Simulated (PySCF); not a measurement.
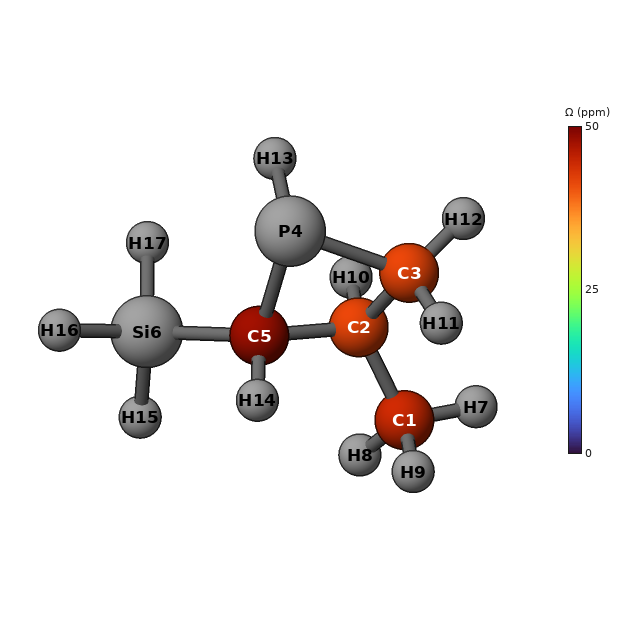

The C atoms are coloured by the span of their shielding tensor. The geometry was computed by an optimisation with PBE0-D3(BJ)/def2-SVP. No frequency run is at hand to confirm it as a minimum. Level of theory: GIAO PBE/pcSseg-1 NMR shielding, non-relativistic, gas phase (PySCF 2.14.0). Principal shieldings σ11 ≤ σ22 ≤ σ33, span Ω = σ33 − σ11, skew κ = 3(σiso − σ22)/Ω.

Give the shielding tensors of the C atoms.

```json
{"atom": "C1", "σ11": "137.8", "σ22": "139.6", "σ33": "182.3", "σiso": "153.2", "Ω": "44.5", "κ": "0.92"}
{"atom": "C2", "σ11": "105.9", "σ22": "138.1", "σ33": "147.6", "σiso": "130.5", "Ω": "41.7", "κ": "−0.54"}
{"atom": "C3", "σ11": "129.5", "σ22": "148.1", "σ33": "171.2", "σiso": "149.6", "Ω": "41.7", "κ": "0.11"}
{"atom": "C5", "σ11": "133.1", "σ22": "155.6", "σ33": "180.8", "σiso": "156.5", "Ω": "47.7", "κ": "0.06"}
```

Shieldings and span in ppm.

The PBE/pcSseg-1 NMR shielding run behind this (17 atoms in its input) needed 26 s (wall time) on one thread of Arm Neoverse V2, with a peak memory of 0.69 GiB. The host was shared with other jobs.
